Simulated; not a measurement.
Run report: SiNH7Cl2O, molecular dynamics (part 2 of 5)

SiNH7Cl2O; UKS BHLYP/STO-3G. It belongs to a series of runs on one base structure; here: dynamics from the start.

Geometry of the input (Å):
```
Si -1.3007  -0.4470  -0.3322
H  -0.1740  -0.9153  1.0891
Cl -0.4101  -1.4591  -1.8490
Cl -2.6725  0.9369  -0.9869
H  -2.2749  -1.3921  0.2252
H  1.2236  0.6133  0.3596
N  0.1846  1.0700  -0.3513
H  0.7747  -0.7642  1.3016
O  1.8844  -0.1474  1.1467
H  0.4803  1.3009  -1.2913
H  -0.1478  1.9158  0.0917
H  2.4324  -0.7118  0.5968
```

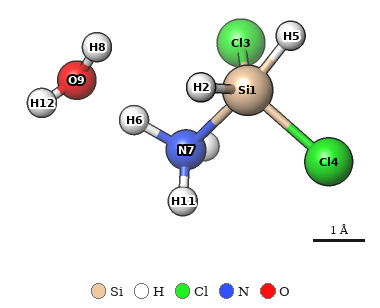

**Figure 1.** The geometry at step 129 of the log (ball-and-stick view, seen at a tilt; atoms are numbered from 1 in the order of the input).

The program's output, continued
```
md step    99: t =    49.50 fs  T =  1104.4 K  F+E_penalty+E_count = -36159.96848643 eV  E_kin = 1.427593 eV  conserved = -36158.54089383 eV  (26 SCF iters)
md step   100: t =    50.00 fs  T =  1367.5 K  F+E_penalty+E_count = -36160.31871220 eV  E_kin = 1.767649 eV  conserved = -36158.55106356 eV  (26 SCF iters)
md step   101: t =    50.50 fs  T =  1636.8 K  F+E_penalty+E_count = -36160.67395339 eV  E_kin = 2.115724 eV  conserved = -36158.55822971 eV  (26 SCF iters)
md step   102: t =    51.00 fs  T =  1814.3 K  F+E_penalty+E_count = -36160.90623123 eV  E_kin = 2.345165 eV  conserved = -36158.56106602 eV  (27 SCF iters)
md step   103: t =    51.50 fs  T =  1853.3 K  F+E_penalty+E_count = -36160.95485554 eV  E_kin = 2.395566 eV  conserved = -36158.55928935 eV  (28 SCF iters)
md step   104: t =    52.00 fs  T =  1762.6 K  F+E_penalty+E_count = -36160.83248560 eV  E_kin = 2.278350 eV  conserved = -36158.55413555 eV  (28 SCF iters)
md step   105: t =    52.50 fs  T =  1593.9 K  F+E_penalty+E_count = -36160.60791576 eV  E_kin = 2.060233 eV  conserved = -36158.54768306 eV  (27 SCF iters)
md step   106: t =    53.00 fs  T =  1417.1 K  F+E_penalty+E_count = -36160.37395135 eV  E_kin = 1.831758 eV  conserved = -36158.54219368 eV  (28 SCF iters)
md step   107: t =    53.50 fs  T =  1292.1 K  F+E_penalty+E_count = -36160.21024609 eV  E_kin = 1.670174 eV  conserved = -36158.54007245 eV  (27 SCF iters)
md step   108: t =    54.00 fs  T =  1240.6 K  F+E_penalty+E_count = -36160.14605733 eV  E_kin = 1.603571 eV  conserved = -36158.54248602 eV  (27 SCF iters)
md step   109: t =    54.50 fs  T =  1234.9 K  F+E_penalty+E_count = -36160.14396028 eV  E_kin = 1.596220 eV  conserved = -36158.54773983 eV  (27 SCF iters)
md step   110: t =    55.00 fs  T =  1217.7 K  F+E_penalty+E_count = -36160.12609255 eV  E_kin = 1.574039 eV  conserved = -36158.55205306 eV  (27 SCF iters)
md step   111: t =    55.50 fs  T =  1145.7 K  F+E_penalty+E_count = -36160.03229034 eV  E_kin = 1.480897 eV  conserved = -36158.55139303 eV  (25 SCF iters)
md step   112: t =    56.00 fs  T =  1034.2 K  F+E_penalty+E_count = -36159.88077337 eV  E_kin = 1.336862 eV  conserved = -36158.54391157 eV  (26 SCF iters)
md step   113: t =    56.50 fs  T =   970.2 K  F+E_penalty+E_count = -36159.78875424 eV  E_kin = 1.254120 eV  conserved = -36158.53463467 eV  (27 SCF iters)
md step   114: t =    57.00 fs  T =  1050.7 K  F+E_penalty+E_count = -36159.89193753 eV  E_kin = 1.358082 eV  conserved = -36158.53385580 eV  (28 SCF iters)
md step   115: t =    57.50 fs  T =  1282.9 K  F+E_penalty+E_count = -36160.20139266 eV  E_kin = 1.658257 eV  conserved = -36158.54313576 eV  (27 SCF iters)
md step   116: t =    58.00 fs  T =  1569.1 K  F+E_penalty+E_count = -36160.58149257 eV  E_kin = 2.028209 eV  conserved = -36158.55328348 eV  (27 SCF iters)
md step   117: t =    58.50 fs  T =  1792.5 K  F+E_penalty+E_count = -36160.87519513 eV  E_kin = 2.316975 eV  conserved = -36158.55821977 eV  (28 SCF iters)
md step   118: t =    59.00 fs  T =  1888.5 K  F+E_penalty+E_count = -36160.99941079 eV  E_kin = 2.441012 eV  conserved = -36158.55839891 eV  (28 SCF iters)
md step   119: t =    59.50 fs  T =  1851.2 K  F+E_penalty+E_count = -36160.94863659 eV  E_kin = 2.392861 eV  conserved = -36158.55577511 eV  (28 SCF iters)
md step   120: t =    60.00 fs  T =  1714.6 K  F+E_penalty+E_count = -36160.76786740 eV  E_kin = 2.216303 eV  conserved = -36158.55156463 eV  (27 SCF iters)
md step   121: t =    60.50 fs  T =  1535.8 K  F+E_penalty+E_count = -36160.53160732 eV  E_kin = 1.985224 eV  conserved = -36158.54638335 eV  (27 SCF iters)
md step   122: t =    61.00 fs  T =  1384.9 K  F+E_penalty+E_count = -36160.33072524 eV  E_kin = 1.790127 eV  conserved = -36158.54059826 eV  (28 SCF iters)
md step   123: t =    61.50 fs  T =  1334.8 K  F+E_penalty+E_count = -36160.26112578 eV  E_kin = 1.725329 eV  conserved = -36158.53579688 eV  (27 SCF iters)
md step   124: t =    62.00 fs  T =  1437.8 K  F+E_penalty+E_count = -36160.39446946 eV  E_kin = 1.858496 eV  conserved = -36158.53597299 eV  (28 SCF iters)
md step   125: t =    62.50 fs  T =  1684.8 K  F+E_penalty+E_count = -36160.72161142 eV  E_kin = 2.177743 eV  conserved = -36158.54386839 eV  (27 SCF iters)
md step   126: t =    63.00 fs  T =  1983.3 K  F+E_penalty+E_count = -36161.11974512 eV  E_kin = 2.563557 eV  conserved = -36158.55618830 eV  (27 SCF iters)
md step   127: t =    63.50 fs  T =  2195.8 K  F+E_penalty+E_count = -36161.40365424 eV  E_kin = 2.838297 eV  conserved = -36158.56535721 eV  (27 SCF iters)
md step   128: t =    64.00 fs  T =  2222.1 K  F+E_penalty+E_count = -36161.43734889 eV  E_kin = 2.872317 eV  conserved = -36158.56503141 eV  (27 SCF iters)
md step   129: t =    64.50 fs  T =  2069.0 K  F+E_penalty+E_count = -36161.22861330 eV  E_kin = 2.674441 eV  conserved = -36158.55417189 eV  (27 SCF iters)
md step   130: t =    65.00 fs  T =  1854.3 K  F+E_penalty+E_count = -36160.93797949 eV  E_kin = 2.396910 eV  conserved = -36158.54106969 eV  (24 SCF iters)
md step   131: t =    65.50 fs  T =  1712.9 K  F+E_penalty+E_count = -36160.75230836 eV  E_kin = 2.214139 eV  conserved = -36158.53816912 eV  (26 SCF iters)
md step   132: t =    66.00 fs  T =  1677.0 K  F+E_penalty+E_count = -36160.71287238 eV  E_kin = 2.167644 eV  conserved = -36158.54522812 eV  (27 SCF iters)
md step   133: t =    66.50 fs  T =  1673.7 K  F+E_penalty+E_count = -36160.71507516 eV  E_kin = 2.163475 eV  conserved = -36158.55160046 eV  (27 SCF iters)
md step   134: t =    67.00 fs  T =  1625.4 K  F+E_penalty+E_count = -36160.65346903 eV  E_kin = 2.100955 eV  conserved = -36158.55251419 eV  (27 SCF iters)
md step   135: t =    67.50 fs  T =  1509.3 K  F+E_penalty+E_count = -36160.50077355 eV  E_kin = 1.950865 eV  conserved = -36158.54990816 eV  (29 SCF iters)
md step   136: t =    68.00 fs  T =  1348.5 K  F+E_penalty+E_count = -36160.28919677 eV  E_kin = 1.743008 eV  conserved = -36158.54618828 eV  (29 SCF iters)
md step   137: t =    68.50 fs  T =  1185.8 K  F+E_penalty+E_count = -36160.07513906 eV  E_kin = 1.532776 eV  conserved = -36158.54236331 eV  (29 SCF iters)
md step   138: t =    69.00 fs  T =  1067.9 K  F+E_penalty+E_count = -36159.91963063 eV  E_kin = 1.380361 eV  conserved = -36158.53926915 eV  (30 SCF iters)
md step   139: t =    69.50 fs  T =  1032.5 K  F+E_penalty+E_count = -36159.87260663 eV  E_kin = 1.334565 eV  conserved = -36158.53804132 eV  (30 SCF iters)
md step   140: t =    70.00 fs  T =  1095.1 K  F+E_penalty+E_count = -36159.95482894 eV  E_kin = 1.415544 eV  conserved = -36158.53928478 eV  (29 SCF iters)
md step   141: t =    70.50 fs  T =  1242.7 K  F+E_penalty+E_count = -36160.14875731 eV  E_kin = 1.606331 eV  conserved = -36158.54242618 eV  (29 SCF iters)
md step   142: t =    71.00 fs  T =  1439.3 K  F+E_penalty+E_count = -36160.40693001 eV  E_kin = 1.860503 eV  conserved = -36158.54642704 eV  (28 SCF iters)
md step   143: t =    71.50 fs  T =  1638.2 K  F+E_penalty+E_count = -36160.66824197 eV  E_kin = 2.117542 eV  conserved = -36158.55070024 eV  (27 SCF iters)
md step   144: t =    72.00 fs  T =  1791.9 K  F+E_penalty+E_count = -36160.87049025 eV  E_kin = 2.316233 eV  conserved = -36158.55425708 eV  (27 SCF iters)
md step   145: t =    72.50 fs  T =  1867.8 K  F+E_penalty+E_count = -36160.96901921 eV  E_kin = 2.414350 eV  conserved = -36158.55466956 eV  (27 SCF iters)
md step   146: t =    73.00 fs  T =  1871.9 K  F+E_penalty+E_count = -36160.97062501 eV  E_kin = 2.419620 eV  conserved = -36158.55100530 eV  (26 SCF iters)
md step   147: t =    73.50 fs  T =  1849.5 K  F+E_penalty+E_count = -36160.93894571 eV  E_kin = 2.390627 eV  conserved = -36158.54831834 eV  (26 SCF iters)
md step   148: t =    74.00 fs  T =  1833.5 K  F+E_penalty+E_count = -36160.92114063 eV  E_kin = 2.369988 eV  conserved = -36158.55115237 eV  (24 SCF iters)
md step   149: t =    74.50 fs  T =  1806.7 K  F+E_penalty+E_count = -36160.88909033 eV  E_kin = 2.335382 eV  conserved = -36158.55370789 eV  (27 SCF iters)
these checks for a lower state are left out or cut short: starts, cluster_reference, orbital_swaps, neighbouring_geometries, increment
591 factors; integrals over basis functions are off by at most 2.5e-5 eV
mean field -36160.81354957 eV, -1328.8853872669 hartree, gradient 1.1e-5 eV, S^2 0.000000; 0 other end points of the search recorded, 0 dependent functions left out
the calculation of the forces begins
reference -36160.81369791 eV, -1328.8853927184 hartree; 35, 35 occupied and 9, 9 virtual orbitals, 591 factors
591 factors; integrals over basis functions are off by at most 2.5e-5 eV
mean field evaluation 1184: about -36160.7422 eV, gradient 1.2e0 eV
mean field -36160.81354957 eV, -1328.8853872669 hartree, gradient 1.1e-5 eV, S^2 0.000000; 1 other end points of the search recorded, 0 dependent functions left out
the calculation of the forces begins
reference -36160.81369791 eV, -1328.8853927184 hartree; 35, 35 occupied and 9, 9 virtual orbitals, 591 factors
md step   150: t =    75.00 fs  T =  1751.4 K  F+E_penalty+E_count = -36160.81354957 eV  E_kin = 2.263836 eV  conserved = -36158.54971404 eV  (24 SCF iters)
```

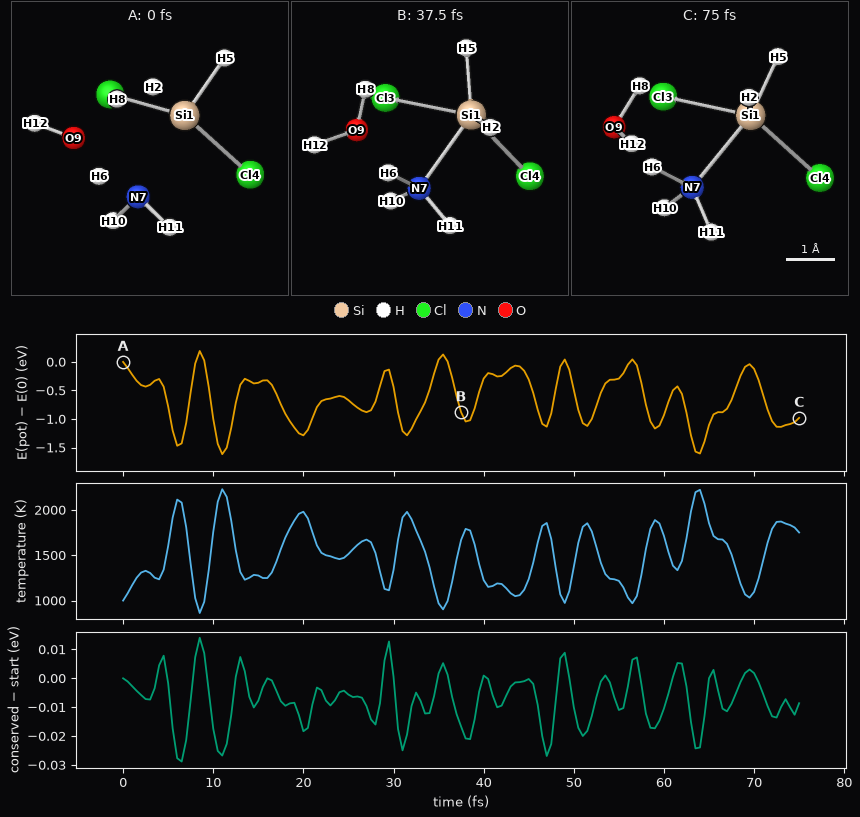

**Figure 2.** Frames of the molecular dynamics (ball-and-stick, seen at a tilt) above the curves, on which the letters mark them. The trajectory kept here has 151 frames over 75 fs. The temperature starts at 1000 K, ranges from 863 to 2229 K and averages 1490 K over the second half. The potential energy ends 0.980 eV below its first value. The conserved quantity stays within 0.043 eV. After an unweighted best fit of the last frame on the first, the root-mean-square displacement is 0.58 Å, and H12 has moved furthest (1.20 Å).

```
Total energy: -36160.81369791 eV, -1328.8853927184 hartree
Atom 0 at    -1.390836    -0.377861    -0.189714 Å, force    -2.546578    -0.266876    -9.016819 eV/Å
Atom 1 at    -0.989576    -0.537077     0.968380 Å, force     2.891542     0.064690     7.903055 eV/Å
Atom 2 at    -0.192791    -1.406880    -1.736430 Å, force    -0.363656    -0.046834     0.460727 eV/Å
Atom 3 at    -2.898329     1.033617    -1.034062 Å, force     1.675281    -0.641563     1.054298 eV/Å
Atom 4 at    -2.282132    -1.500348    -0.114715 Å, force    -0.731462     0.223780    -0.487153 eV/Å
Atom 5 at     1.142676     0.380582     0.023580 Å, force    -1.865482     0.430666     0.166487 eV/Å
Atom 6 at     0.202843     0.876440    -0.407646 Å, force     1.596324     2.864710    -0.987764 eV/Å
Atom 7 at     1.474434    -1.122151     1.311772 Å, force     0.445686    -0.228909    -1.632310 eV/Å
Atom 8 at     2.059447    -0.444795     0.809647 Å, force    -1.423675    -1.297243     0.431668 eV/Å
Atom 9 at     0.523760     1.003469    -1.414879 Å, force    -0.873994    -0.610171     0.587937 eV/Å
Atom 10 at     0.138438     1.942080    -0.142834 Å, force     0.105248    -2.389808     0.340634 eV/Å
Atom 11 at     2.085863     0.125699     1.603800 Å, force     1.090766     1.897557     1.179239 eV/Å
Dipole moment:     1.163883     0.585505     1.221765 e Å
```

Trajectory as extended XYZ (Å, eV, eV/Å), 64 of the 151 frames kept, from step=0 to step=150
```
12
Properties=species:S:1:pos:R:3:forces:R:3 step=0 time_fs=0.0 energy=-36159.83369 temperature=1000.0
Si   -1.3007   -0.4470   -0.3322    3.1609   0.8790   3.2368
H    -0.1740   -0.9153    1.0891   -0.9707   0.1646  -1.0158
Cl   -0.4101   -1.4591   -1.8490    0.6838  -0.9841  -1.4938
Cl   -2.6725    0.9369   -0.9869   -1.1337   1.1494  -0.5523
H    -2.2749   -1.3921    0.2252    0.4543   0.3991  -0.0889
H     1.2236    0.6133    0.3596   -0.4771  -0.8260   0.1310
N     0.1846    1.0700   -0.3513    0.5250  -4.4545   2.5153
H     0.7747   -0.7642    1.3016    2.1546   1.2869  -0.7431
O     1.8844   -0.1474    1.1467   -5.2856   2.2936   0.9936
H     0.4803    1.3009   -1.2913    0.1174   0.5140  -1.5318
H    -0.1478    1.9158    0.0917   -0.6393   1.4920   0.4050
H     2.4324   -0.7118    0.5968    1.4105  -1.9140  -1.8560
12
Properties=species:S:1:pos:R:3:forces:R:3 step=2 time_fs=1.0 energy=-36160.05542 temperature=1169.4
Si   -1.2965   -0.4438   -0.3222    3.4013   0.0413   3.4295
H    -0.1896   -0.9649    1.0923   -0.9770   0.7401  -1.4146
Cl   -0.4103   -1.4558   -1.8473    0.7502  -0.9057  -1.5561
Cl   -2.6723    0.9356   -0.9892   -1.0785   1.0727  -0.4034
H    -2.2321   -1.4463    0.1962    0.1153   0.6321  -0.1546
H     1.2318    0.6167    0.3368   -1.1226  -0.3881   0.0529
N     0.1831    1.0726   -0.3613    1.5339  -3.9638   0.8533
H     0.8302   -0.7437    1.2773    1.9828   0.9008  -0.5893
O     1.8718   -0.1569    1.1480   -4.3921   1.8282   0.2558
H     0.5054    1.3240   -1.3296   -0.5845   0.0631   0.3786
H    -0.1657    1.9121    0.0874   -0.4897   1.4665   0.3369
H     2.4419   -0.6961    0.5731    0.8608  -1.4872  -1.1890
12
Properties=species:S:1:pos:R:3:forces:R:3 step=5 time_fs=2.5 energy=-36160.26586 temperature=1328.8
Si   -1.2880   -0.4390   -0.3050    3.6024  -1.5216   3.8936
H    -0.2313   -1.0242    1.0704   -1.3118   1.6190  -2.0385
Cl   -0.4103   -1.4514   -1.8454    0.8857  -0.7591  -1.6570
Cl   -2.6726    0.9342   -0.9929   -0.9220   0.9793  -0.1778
H    -2.1671   -1.5158    0.1495   -0.5289   0.9144  -0.3284
H     1.2219    0.6168    0.3025   -2.0609   0.5823  -0.4223
N     0.1830    1.0717   -0.3754    2.1123  -1.9758  -0.0230
H     0.9463   -0.6997    1.2315    0.1314  -0.7615  -0.0389
O     1.8484   -0.1692    1.1499    0.1214   1.1738  -1.9615
H     0.5313    1.3587   -1.3766   -1.2061  -0.4692   2.1400
H    -0.1995    1.9297    0.0853    0.3084   0.1298  -0.3333
H     2.4670   -0.6955    0.5213   -1.1320   0.0887   0.9471
12
Properties=species:S:1:pos:R:3:forces:R:3 step=7 time_fs=3.5 energy=-36160.16365 temperature=1252.6
Si   -1.2809   -0.4364   -0.2919    3.4499  -2.4948   3.9295
H    -0.2743   -1.0456    1.0323   -1.4350   2.0920  -2.1845
Cl   -0.4100   -1.4487   -1.8448    0.9883  -0.6441  -1.6955
Cl   -2.6732    0.9336   -0.9954   -0.7600   0.9094  -0.0221
H    -2.1293   -1.5515    0.1148   -0.9631   1.0374  -0.4176
H     1.1920    0.6224    0.2753   -2.3544   1.0845  -0.6988
N     0.1847    1.0692   -0.3847    1.8357  -0.6950   0.2585
H     1.0271   -0.6776    1.1996   -3.6925  -3.3821   0.4362
O     1.8325   -0.1765    1.1499    5.1708   2.7942  -3.0362
H     0.5349    1.3770   -1.3846   -1.1896  -0.6414   2.2716
H    -0.2196    1.9451    0.0811    0.8539  -0.8239  -0.6984
H     2.4731   -0.6963    0.4949   -1.9040   0.7637   1.8576
12
Properties=species:S:1:pos:R:3:forces:R:3 step=10 time_fs=5.0 energy=-36160.61408 temperature=1602.4
Si   -1.2679   -0.4342   -0.2697    2.4534  -3.2989   2.8453
H    -0.3633   -1.0395    0.9372   -0.8824   2.3727  -1.4994
Cl   -0.4090   -1.4449   -1.8447    1.1238  -0.4572  -1.6671
Cl   -2.6743    0.9331   -0.9992   -0.4435   0.7728   0.2214
H    -2.0907   -1.5863    0.0552   -1.4542   1.1110  -0.3898
H     1.1060    0.6504    0.2222   -1.6543   1.0543  -0.5016
N     0.1894    1.0647   -0.3981    0.2750   0.4199   1.1748
H     1.0733   -0.7113    1.1599   -5.7056  -4.8726   0.5446
O     1.8151   -0.1838    1.1465    7.0391   4.1699  -2.5910
H     0.5203    1.3930   -1.3586   -0.5687  -0.5587   0.9702
H    -0.2336    1.9520    0.0621    1.1941  -1.4603  -0.6968
H     2.4491   -0.6838    0.4882   -1.3767   0.7470   1.5893
12
Properties=species:S:1:pos:R:3:forces:R:3 step=12 time_fs=6.0 energy=-36161.30181 temperature=2114.4
Si   -1.2582   -0.4340   -0.2537    0.9467  -3.1260   0.9721
H    -0.4340   -1.0075    0.8551    0.1701   1.9953  -0.0728
Cl   -0.4080   -1.4426   -1.8452    1.1956  -0.3352  -1.5902
Cl   -2.6753    0.9331   -1.0017   -0.2016   0.6695   0.3829
H    -2.0818   -1.5963    0.0107   -1.6110   1.0962  -0.2629
H     1.0282    0.6816    0.1807    0.1217   0.2990   0.4374
N     0.1929    1.0620   -0.4062   -1.8965   0.7593   1.4696
H     1.0382   -0.7900    1.1401   -1.1083  -1.3536   0.4837
O     1.8087   -0.1857    1.1423    1.1799   1.5039  -0.9931
H     0.5029    1.3968   -1.3278    0.1465  -0.2432  -0.7368
H    -0.2292    1.9401    0.0411    0.9738  -1.1796  -0.3084
H     2.4159   -0.6665    0.5031    0.0832  -0.0857   0.2186
12
Properties=species:S:1:pos:R:3:forces:R:3 step=14 time_fs=7.0 energy=-36160.90107 temperature=1809.2
Si   -1.2482   -0.4350   -0.2373   -1.5532  -2.0926  -2.2533
H    -0.5024   -0.9568    0.7731    2.0564   0.8661   2.5912
Cl   -0.4066   -1.4404   -1.8461    1.2527  -0.2294  -1.4706
Cl   -2.6762    0.9332   -1.0040    0.0364   0.5671   0.5283
H    -2.0881   -1.5959   -0.0362   -1.5746   1.0550  -0.0498
H     0.9524    0.7153    0.1440    3.1529  -1.1011   2.3105
N     0.1950    1.0598   -0.4133   -4.8865   1.0421   0.5308
H     0.9916   -0.8820    1.1249    2.4488   1.8087   0.5404
O     1.8030   -0.1866    1.1374   -3.9277  -0.5373   0.8305
H     0.4869    1.3984   -1.3040    0.8145   0.0988  -2.3855
H    -0.2157    1.9172    0.0173    0.3664  -0.2718   0.3329
H     2.3838   -0.6503    0.5198    1.8139  -1.2054  -1.5054
12
Properties=species:S:1:pos:R:3:forces:R:3 step=17 time_fs=8.5 energy=-36159.64251 temperature=863.0
Si   -1.2345   -0.4375   -0.2147   -5.7379   0.1908  -7.9613
H    -0.5605   -0.8708    0.7079    5.2119  -1.3917   7.3560
Cl   -0.4040   -1.4371   -1.8482    1.3089  -0.1382  -1.2319
Cl   -2.6777    0.9338   -1.0073    0.2965   0.4622   0.6717
H    -2.1250   -1.5764   -0.1065   -1.1155   0.9904   0.4270
H     0.9023    0.7426    0.1351    5.4015  -2.2320   3.6680
N     0.1916    1.0577   -0.4238   -5.9707   0.3651  -1.8231
H     0.9680   -0.9841    1.1121    3.9745   3.7006   0.6359
O     1.7898   -0.1887    1.1312   -5.7567  -2.3624   1.2334
H     0.4778    1.4023   -1.3116    0.9608  -0.0666  -2.4343
H    -0.1915    1.8825   -0.0102   -0.8401   1.7510   1.3368
H     2.3695   -0.6482    0.5165    2.2668  -1.2693  -1.8782
```

The BHLYP/STO-3G dynamics run behind this (12 atoms in its input) needed 9.9 min of wall time on one thread of Arm Neoverse V2, with a peak memory of 0.17 GiB. Command: `dft run input.yaml --threads 1 --pin off --max-ram 2048MiB --backend cpu --events-out ev --progress --plain --runs-dir out`. The host was shared, and the program was a development build.
